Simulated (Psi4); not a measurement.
## Excited-state calculation, with input and output: As$_{2}$

- system: As$_{2}$, SMILES [As]#[As]
- method: TDDFT (B3LYP)/cc-pVTZ, RKS (Psi4 1.11)

The geometry comes from this level: PBE0-D4/def2-TZVP.

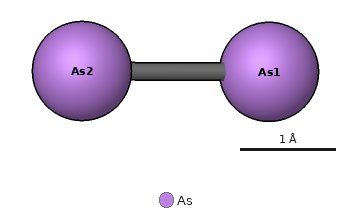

Figure 1. The input geometry (ball-and-stick view, seen at an oblique angle; atoms are numbered from 1 in the order of the input). Bond lengths as drawn: As–As 2.09 Å.

The input (job.py):
```python
import psi4

psi4.set_memory('1600 MB')
psi4.set_num_threads(1)
psi4.core.set_output_file('output.dat', False)

geom = psi4.geometry("""
As     0.000000     0.000000     0.002480
As     0.000000     0.000000     2.091490
units angstrom
symmetry c1
""")

psi4.set_options({
    'basis': 'cc-pVTZ',
    'puream': True,
    'scf_type': 'pk',
    'dft_radial_points': 99,
    'dft_spherical_points': 590,
    'save_jk': True,
})

from psi4.driver.procrouting.response.scf_response import tdscf_excitations
e, wfn = psi4.energy('b3lyp', return_wfn=True)
states = tdscf_excitations(wfn, states=4, tda=False)
for k, s in enumerate(states, 1):
    print(f"root {k}: {s['EXCITATION ENERGY'] * 27.211386:.4f} eV  f = {s['OSCILLATOR STRENGTH (LEN)']:.4f}  {s['SYMMETRY']}")
print(f'b3lyp energy: {e:.10f} Eh')
```

Run as:
```bash
python job.py
```

The program's output:
```
=> Loading Basis Set <=

    Name: CC-PVTZ
    Role: ORBITAL
    Keyword: BASIS

         ---------------------------------------------------------
                                   SCF
                              RKS Reference
                        1 Threads,   1525 MiB Core
         ---------------------------------------------------------

  ==> Geometry <==

    Molecular point group: c1
    Full point group: D_inf_h

    Geometry (in Angstrom), charge = 0, multiplicity = 1:

       Center              X                  Y                   Z               Mass
    ------------   -----------------  -----------------  -----------------  -----------------
         AS           0.000000000000     0.000000000000    -1.044505000000    74.921594570000
         AS           0.000000000000     0.000000000000     1.044505000000    74.921594570000

  Running in c1 symmetry.

  Rotational constants: A = ************  B =      0.10312  C =      0.10312 [cm^-1]
  Rotational constants: A = ************  B =   3091.42806  C =   3091.42806 [MHz]
  Nuclear repulsion =  275.859848645832244

  Charge       = 0
  Multiplicity = 1
  Electrons    = 66
  Nalpha       = 33
  Nbeta        = 33

  ==> Algorithm <==

  SCF Algorithm Type is PK.
  DIIS enabled.
  MOM disabled.
  Fractional occupation disabled.
  Guess Type is SAD.
  Energy threshold   = 1.00e-06
  Density threshold  = 1.00e-06
  Integral threshold = 1.00e-12

  ==> Primary Basis <==

  Basis Set: CC-PVTZ
    Blend: CC-PVTZ
    Number of shells: 30
    Number of basis functions: 86
    Number of Cartesian functions: 98
    Spherical Harmonics?: true
    Max angular momentum: 3

  ==> DFT Potential <==

   => LibXC <=

    Version 7.1.2

   => Composite Functional: B3LYP <=

    B3LYP Hyb-GGA Exchange-Correlation Functional

    Deriv               =              1
    GGA                 =           TRUE
    Meta                =          FALSE

    Exchange Hybrid     =           TRUE
    MP2 Hybrid          =          FALSE

   => Exchange Functionals <=

    0.0800   Slater exchange
    0.7200         Becke 88

   => Exact (HF) Exchange <=

    0.2000               HF

   => Correlation Functionals <=

    0.1900   Vosko, Wilk & Nusair (VWN5_RPA)
    0.8100   Lee, Yang & Parr

   => LibXC Density Thresholds  <==

    XC_HYB_GGA_XC_B3LYP:  1.00E-15

   => Molecular Quadrature <=

    Radial Scheme          =       TREUTLER
    Pruning Scheme         =           NONE
    Nuclear Scheme         =       TREUTLER

    Blocking Scheme        =         OCTREE
    BS radius alpha        =              1
    Pruning alpha          =              1
    Radial Points          =             99
    Spherical Points       =            590
    Total Points           =         106512
    Total Blocks           =            908
    Max Points             =            256
    Max Functions          =             86
    Weights Tolerance      =       1.00E-15

  ==> Integral Setup <==

  Using in-core PK algorithm.
   Calculation information:
      Number of atoms:                   2
      Number of AO shells:              30
      Number of primitives:            238
      Number of atomic orbitals:        98
      Number of basis functions:        86

      Integral cutoff                 1.00e-12
      Number of threads:                 1

  Performing in-core PK
  Using 13998822 doubles for integral storage.
  We computed 108282 shell quartets total.
  Whereas there are 108345 unique shell quartets.

  ==> DiskJK: Disk-Based J/K Matrices <==

    J tasked:                  Yes
    K tasked:                  Yes
    wK tasked:                  No
    Memory [MiB]:              893
    Schwarz Cutoff:          1E-12

  Cached 100.0% of DFT collocation blocks in 0.245 [GiB].

  Minimum eigenvalue in the overlap matrix is 1.7690007661E-03.
  Reciprocal condition number of the overlap matrix is 4.5492641502E-04.
    Using symmetric orthogonalization.

  ==> Pre-Iterations <==

  SCF Guess: Superposition of Atomic Densities via on-the-fly atomic UHF (no occupation information).

   -------------------------
    Irrep   Nso     Nmo
   -------------------------
     A         86      86
   -------------------------
    Total      86      86
   -------------------------

  ==> Iterations <==

                        Total Energy        Delta E     RMS |[F,P]|

   @RKS iter SAD: -4465.63222013161067   -4.46563e+03   0.00000e+00
   @RKS iter   1: -4470.38092096501714   -4.74870e+00   3.02588e-02 DIIS/ADIIS
   @RKS iter   2: -4470.19363795316985    1.87283e-01   3.63840e-02 DIIS/ADIIS
   @RKS iter   3: -4471.92732587096543   -1.73369e+00   8.14853e-04 DIIS/ADIIS
   @RKS iter   4: -4471.92809938352275   -7.73513e-04   6.50596e-04 DIIS/ADIIS
   @RKS iter   5: -4471.93020536783479   -2.10598e-03   9.85744e-06 DIIS
   @RKS iter   6: -4471.93020557642922   -2.08594e-07   1.49220e-06 DIIS
   @RKS iter   7: -4471.93020558385615   -7.42693e-09   4.72444e-08 DIIS
  Energy and wave function converged.

  ==> Post-Iterations <==

   Electrons on quadrature grid:
      Ntotal   =   66.0000000338 ; deviation = 3.382e-08

    Orbital Energies [Eh]
    ---------------------

    Doubly Occupied:

       1A   -425.878154     2A   -425.878154     3A    -53.861656
       4A    -53.861617     5A    -48.149099     6A    -48.149099
       7A    -48.149098     8A    -48.149098     9A    -48.147290
      10A    -48.147286    11A     -7.008947    12A     -7.008754
      13A     -5.066174    14A     -5.066174    15A     -5.066054
      16A     -5.066054    17A     -5.062068    18A     -5.060732
      19A     -1.660247    20A     -1.656387    21A     -1.656387
      22A     -1.655632    23A     -1.655632    24A     -1.655289
      25A     -1.655289    26A     -1.649547    27A     -1.649547
      28A     -1.645204    29A     -0.667396    30A     -0.481793
      31A     -0.280209    32A     -0.267092    33A     -0.267092

    Virtual:

      34A     -0.104446    35A     -0.104446    36A      0.029674
      37A      0.132949    38A      0.176409    39A      0.176409
      40A      0.178600    41A      0.210590    42A      0.218135
      43A      0.218135    44A      0.247246    45A      0.247246
      46A      0.268206    47A      0.268206    48A      0.348592
      49A      0.348592    50A      0.353884    51A      0.522321
      52A      0.530219    53A      0.530219    54A      0.727179
      55A      1.012330    56A      1.014948    57A      1.014948
      58A      1.019538    59A      1.019538    60A      1.109538
      61A      1.109538    62A      1.200679    63A      1.200679
      64A      1.291723    65A      1.291724    66A      1.329206
      67A      1.329206    68A      1.397524    69A      1.399883
      70A      1.399883    71A      1.417921    72A      1.420259
      73A      1.420259    74A      1.423885    75A      1.423885
      76A      1.438783    77A      1.438783    78A      1.450902
      79A      1.450902    80A      1.723054    81A      1.729542
      82A      1.865420    83A      1.865420    84A      1.878695
      85A      2.026487    86A      3.607083

    Final Occupation by Irrep:
              A
    DOCC [    33 ]
    NA   [    33 ]
    NB   [    33 ]

  @RKS Final Energy: -4471.93020558385615

   => Energetics <=

    Nuclear Repulsion Energy =            275.8598486458322441
    One-Electron Energy =               -6779.2003190138757418
    Two-Electron Energy =                2165.0432538101763384
    DFT Exchange-Correlation Energy =    -133.6329890259884507
    Empirical Dispersion Energy =           0.0000000000000000
    VV10 Nonlocal Energy =                  0.0000000000000000
    Total Energy =                      -4471.9302055838552405

Computation Completed

Properties will be evaluated at   0.000000,   0.000000,   0.000000 [a0]

Properties computed using the SCF density matrix

 Multipole Moments:

 ------------------------------------------------------------------------------------
     Multipole            Electronic (a.u.)      Nuclear  (a.u.)        Total (a.u.)
 ------------------------------------------------------------------------------------

 L = 1.  Multiply by 2.5417464519 to convert [e a0] to [Debye]
 Dipole X            :          0.0000000            0.0000000            0.0000000
 Dipole Y            :          0.0000000            0.0000000            0.0000000
 Dipole Z            :          0.0000000            0.0000000            0.0000000
 Magnitude           :                                                    0.0000000

 ------------------------------------------------------------------------------------

	total time  =         37 seconds =       0.62 minutes

******************************************************************************************
**********                               WARNING                                **********
**********       The names of excited state variables changed between 1.5       **********
**********     and 1.6. For a quick solution, remove the symmetry specifier     **********
**********   from the variable name. For full details, see 'Notes on Psivars'   **********
**********                        in the documentation.                         **********
******************************************************************************************

         ---------------------------------------------------------
                         TDSCF excitation energies
         ---------------------------------------------------------

  ==> Options <==

     Residual threshold  : 1.0000e-04
     Initial guess       : denominators
     Reference           : RHF
     Solver type         : RPA (Hamiltonian)

  ==> Requested Excitations <==

      4 singlet states with A symmetry

  ==> Seeking the lowest 4 singlet states with A symmetry

                        Generalized Hamiltonian Solver

  ==> Options <==

    Max number of iterations        = 60
    Eigenvector tolerance           = 1.0000e-04
    Max number of expansion vectors = 800

  => Iterations <=
                              Max[D[value]]     Max[|R|]   # vectors
  HamiltonianSolver iter   1:   1.43081e-01  1.29050e-01     16
  HamiltonianSolver iter   2:   5.42122e-03  2.00032e-02     24
  HamiltonianSolver iter   3:   5.12333e-05  1.96161e-03     32
  HamiltonianSolver iter   4:   5.93159e-07  2.24605e-04     38
  HamiltonianSolver iter   5:   4.26805e-09  8.82738e-05     40      Converged

******************************************************************************************
**********                               WARNING                                **********
**********  Length-gauge rotatory strengths are **NOT** gauge-origin invariant  **********
******************************************************************************************

                                    Excitation Energy         Total Energy        Oscillator Strength             Rotatory Strength
     #   Sym: GS->ES (Trans)        au              eV              au          au (length)    au (velocity)    au (length)    au (velocity)
    ---- -------------------- --------------- --------------- --------------- --------------- --------------- --------------- ---------------
     1        A->A (1 A)       0.11015         2.99747        -4471.82005      0.0000          0.0000          0.0000          0.0000
     2        A->A (1 A)       0.12366         3.36497        -4471.80655      0.0000          0.0000          0.0000         -0.0000
     3        A->A (1 A)       0.12366         3.36497        -4471.80655      0.0000          0.0000         -0.0000         -0.0000
     4        A->A (1 A)       0.13761         3.74451        -4471.79260      0.0000          0.0000         -0.0000          0.0000

Contributing excitations and de-excitations
Only contributions with abs(coeff) > 1.00e-01 will be printed:

Excited State    1 (1 A):   0.11015 au   413.63 nm f = 0.0000
  Sums of squares: Xssq =  1.002662e+00; Yssq =  2.661713e-03; Xssq - Yssq =  1.000000e+00
     32a  ->  35a     0.705811 (49.817%)
     33a  ->  34a    -0.705811 (49.817%)

Excited State    2 (1 A):   0.12366 au   368.46 nm f = 0.0000
  Sums of squares: Xssq =  1.000457e+00; Yssq =  4.571905e-04; Xssq - Yssq =  1.000000e+00
     32a  ->  34a     0.703790 (49.532%)
     33a  ->  35a    -0.703790 (49.532%)

Excited State    3 (1 A):   0.12366 au   368.46 nm f = 0.0000
  Sums of squares: Xssq =  1.000457e+00; Yssq =  4.571941e-04; Xssq - Yssq =  1.000000e+00
     32a  ->  35a     0.703790 (49.532%)
     33a  ->  34a     0.703790 (49.532%)

Excited State    4 (1 A):   0.13761 au   331.11 nm f = 0.0000
  Sums of squares: Xssq =  1.005296e+00; Yssq =  5.296340e-03; Xssq - Yssq =  1.000000e+00
     31a  ->  34a     0.950073 (90.264%)
     31a  ->  35a     0.312020 ( 9.736%)

******************************************************************************************
**********                               WARNING                                **********
**********       The names of excited state variables changed between 1.5       **********
**********     and 1.6. For a quick solution, remove the symmetry specifier     **********
**********   from the variable name. For full details, see 'Notes on Psivars'   **********
**********                        in the documentation.                         **********
******************************************************************************************
```

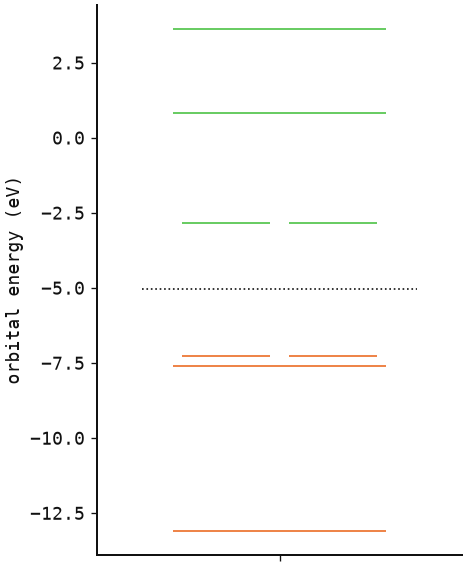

Figure 2. Orbital energies near the frontier; the dotted line parts filled from empty levels, and levels within 0.02 eV of each other stand side by side. Highest filled −7.27 eV, lowest empty −2.84 eV, 4.43 eV apart.

Key numbers:

```json
{"quantity": "outcome", "value": "converged"}
{"quantity": "total energy", "value": "−4471.930206 hartree"}
{"quantity": "basis functions", "value": "86"}
{"quantity": "HOMO", "value": "−7.27 eV"}
{"quantity": "LUMO", "value": "−2.84 eV"}
{"quantity": "dipole moment", "value": "0.00 D"}
{"quantity": "lowest excitation", "value": "3.00 eV"}
{"quantity": "hardware", "value": "1 thread of Intel Xeon (Granite Rapids), 12 GiB of memory available, shared host"}
{"quantity": "wall time", "value": "47 s"}
{"quantity": "peak memory", "value": "1.4 GiB"}
```
